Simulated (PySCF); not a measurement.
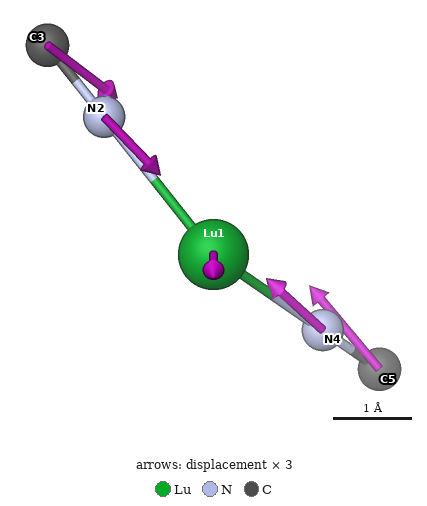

This is a relaxation of LuC₂N₂ (charge +1). The starting structure is drawn; purple arrows show the displacements, 3 times their true length. The two geometries are superimposed by the best rigid fit.

The picture is a ball-and-stick view, seen from a free direction.

Method: PySCF 2.14.0, RKS PBE0, Lu lcecp-1-SVP with ECP60, N def2-SVP, C def2-SVP; non-relativistic Hamiltonian with scalar-relativistic core potentials; density fitting. (symmetry kept (C2v))

Q: Describe the change and its energy.

A: The largest moves after the best rigid fit, 0.47 Å, are those of C3 and C5. Largest moves by element: C 0.47 Å, N 0.36 Å, Lu 0.24 Å. Some distances before and after: Lu1–N2 2.274 → 2.053 Å, N2–C3 1.180 → 1.197 Å. Among the angles between lasting bonds that change: N2–Lu1–N4 131.8° → 113.2°. After 13 geometry steps the energy has fallen by 77.7 kJ/mol. Largest force component: 4.2 eV/Å at the start, 0.00077 eV/Å at the end. Cost: 32 s on 2 threads of Arm Neoverse V2 (shared host), peak memory 0.7 GiB.
